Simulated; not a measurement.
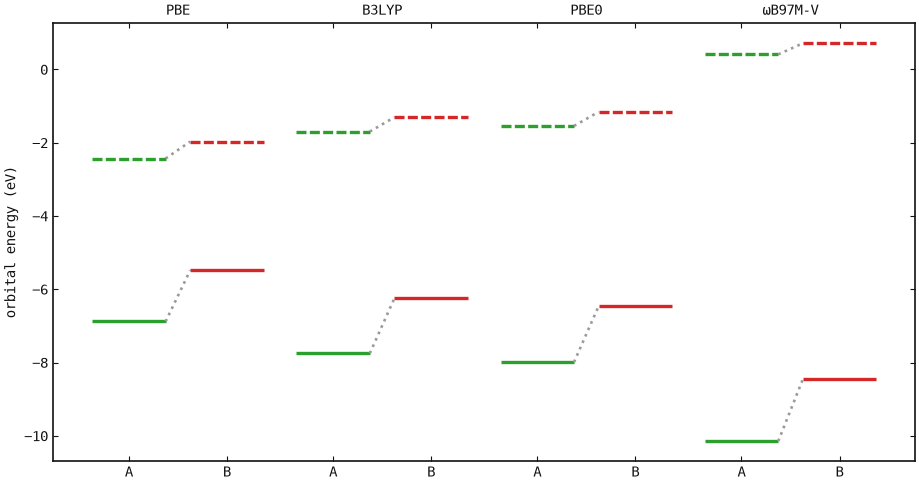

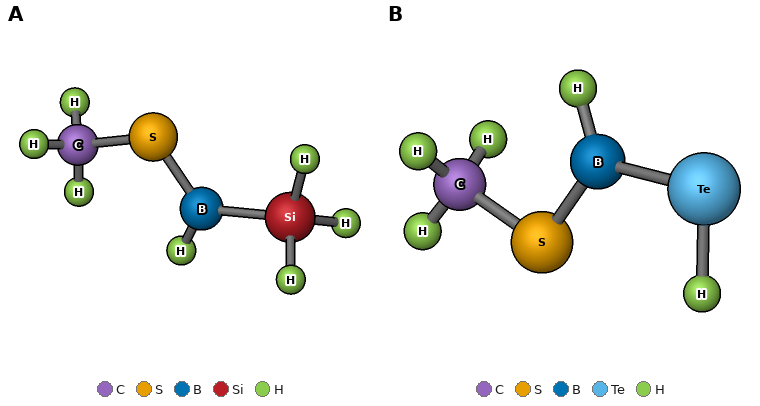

One change: A, CH₇BSSi (SMILES CSB[SiH3]), becomes B, CH₅BSTe (SMILES CSB[TeH]). SiH₃ on B is replaced by TeH. HOMO (solid) and LUMO (dashed) computed in def2-TZVPP at PBE0-D4/def2-TZVP geometries, both minima by their frequencies, gas phase. Empty levels above zero depend strongly on the basis.

### What does the change do to HOMO and LUMO?

PBE: the HOMO rises by 1.39 eV, the LUMO rises by 0.46 eV, and the separation goes from 4.45 to 3.52 eV. B3LYP: the HOMO rises by 1.50 eV, the LUMO rises by 0.39 eV, and the separation goes from 6.05 to 4.94 eV. PBE0: the HOMO rises by 1.52 eV, the LUMO rises by 0.38 eV, and the separation goes from 6.45 to 5.31 eV. ωB97M-V: the HOMO rises by 1.68 eV, the LUMO rises by 0.30 eV, and the separation goes from 10.56 to 9.17 eV.

### Do the functionals agree on the effect?

They agree on the direction for both levels; the HOMO shift lies between 1.39 and 1.68 eV and the LUMO shift between 0.30 and 0.46 eV, while the separations themselves differ by up to 6.1 eV between functionals.

Note: core potentials past krypton; spin-orbit coupling is left out, and with Te it can shift these values; one conformer of each flexible molecule.
